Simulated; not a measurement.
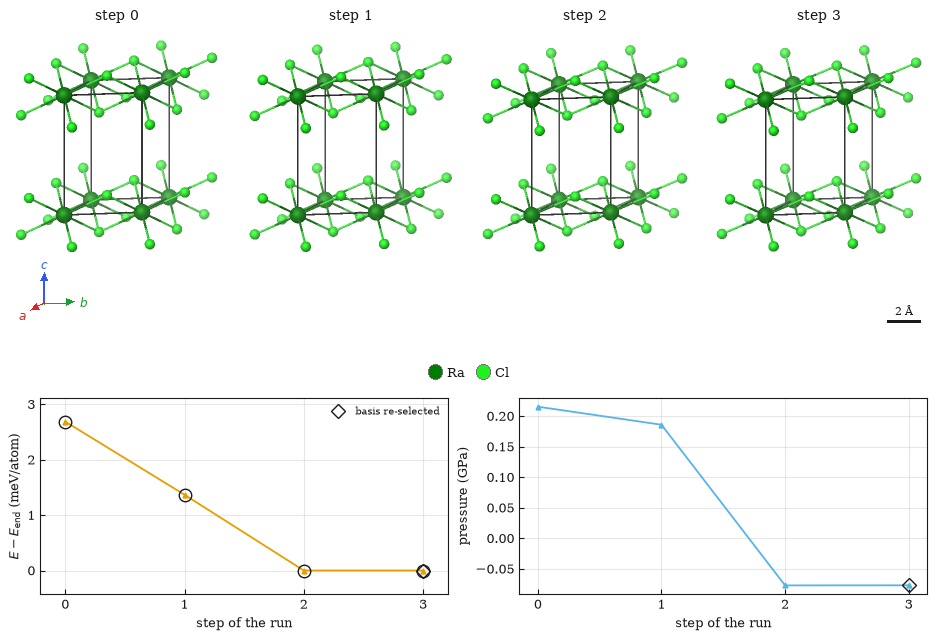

Frames of a relaxation of crystalline RaCl2 (built on the CdI2 type) (coarse preliminary run), marked on the history of the run. A ball-and-stick model of the cell of the calculation, seen slightly off an axis.

Case: volume 51.944 Å^3/atom.

Theory: DFT PBE, scalar-relativistic, plane waves, PAW. Settings: plane-wave cutoff 600 eV; k-point mesh 6 × 6 × 4; occupations gaussian; smearing width 0.05 eV; no spin polarisation; cell relaxed at fixed volume; force threshold 0.01 eV/Å; at most 40 steps.

**What happens along the run?**

The largest moves relative to the cell, 0.013 Å, are those of Cl atoms. Ra stays in place. The drawn cell changes at constant volume: a = b 4.885 → 4.968 Å (+1.7 %), c 7.539 → 7.290 Å (−3.3 %). Some distances before and after: Cl–Ra 3.169 → 3.185 Å. The space group stays P-3m1 (No. 164). Over 2 accepted moves (3 points after the start) the energy falls by 2.7 meV per atom. The largest force component goes from 0.024 to 0.0077 eV/Å. The pressure goes from 0.22 to −0.08 GPa. The SCF was repeated once at an unchanged geometry on a basis and grid sized afresh for the cell, which shifted the energy by less than 0.05 meV per atom at most. The run took roughly 100 core-seconds on a shared host. From step 0 to 1: energy −1.3 meV per atom. From step 1 to 2: energy −1.4 meV per atom. From step 2 to 3: energy 0.0 meV per atom.

```tsv
step	E − E(0), meV/atom	largest force component, eV/Å	pressure, GPa	note
0	0.00	0.0243	0.22	
1	-1.32	0.0053	0.19	
2	-2.69	0.0077	-0.08	
3	-2.69	0.0077	-0.08	same geometry, new basis
```
